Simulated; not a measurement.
# Breaking a chain at one bond: linear Au chain

Runs of a linear Au chain, by PBEsol; each point is a run of its own. Spin–orbit coupling is left out. Both spins are treated alike. The vertical scale is logarithmic.

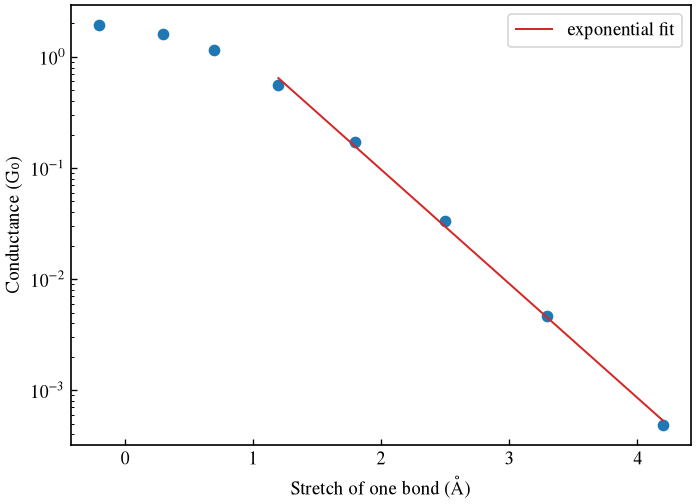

With the bond near its usual length the chain conducts 1.93 G₀; stretched by 4.2 Å it has 0.00049 G₀ left. Beyond 0.9 Å of stretch the conductance falls by a factor e for every 0.42 Å, which is a decay of β = 2.36 per Å. Single conductances are uncertain: the largest of the program's own error estimates, for steps of the potential in the leads, reaches 46 %, and others add to it.

Unless a measurement is named, the values are calculated.

Wall times in the study that this comes from, which may hold more runs than are used here (SCF, transmission and DOS, PBEsol, Au, 12 atoms, k-mesh 1×1×4, cutoff 420 eV): 8 runs, 35 to 51 s each, on 4 threads of Intel Xeon Platinum 8375C at 2.90GHz (Ice Lake), shared host.
